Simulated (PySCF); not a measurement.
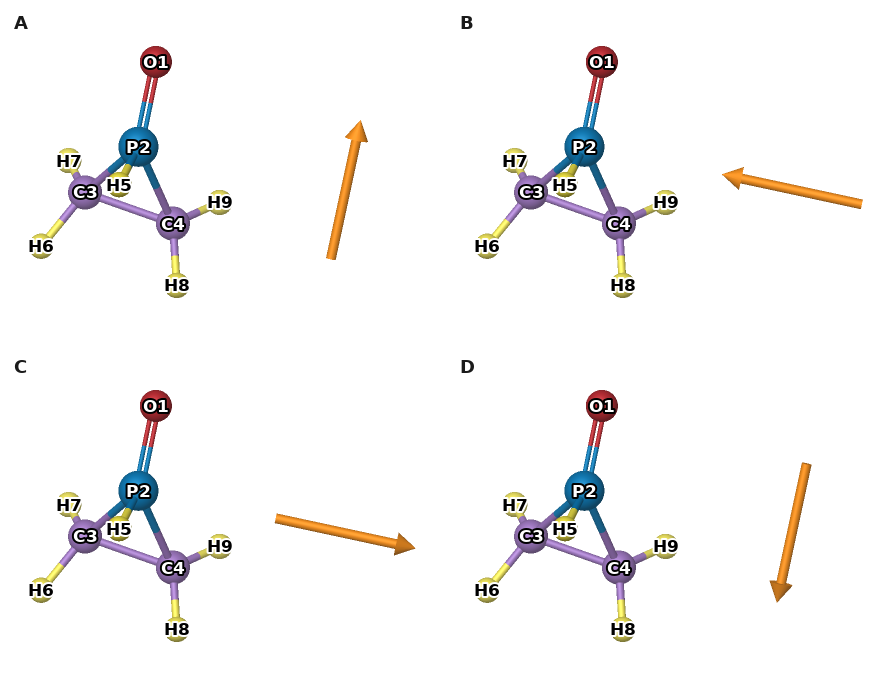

The same molecule four times, each with an arrow. Geometry: a distorted geometry made from a computed GFN2-xTB structure, not a minimum. Properties computed with CAM-B3LYP/def2-SVPD, gas phase (PySCF 2.14.0).

### Which arrow points along the dipole moment, from the negative to the positive end?

D. The dipole moment is 3.95 D; it points from the side of O1 to the side of H6, H8 (the outermost atoms at the two ends).

The TDDFT CAM-B3LYP/def2-SVPD run behind this (9 atoms in its input) took 6.1 s (wall time) on one thread of Arm Neoverse V2, with a peak memory of 0.54 GiB. The host was shared with other jobs.
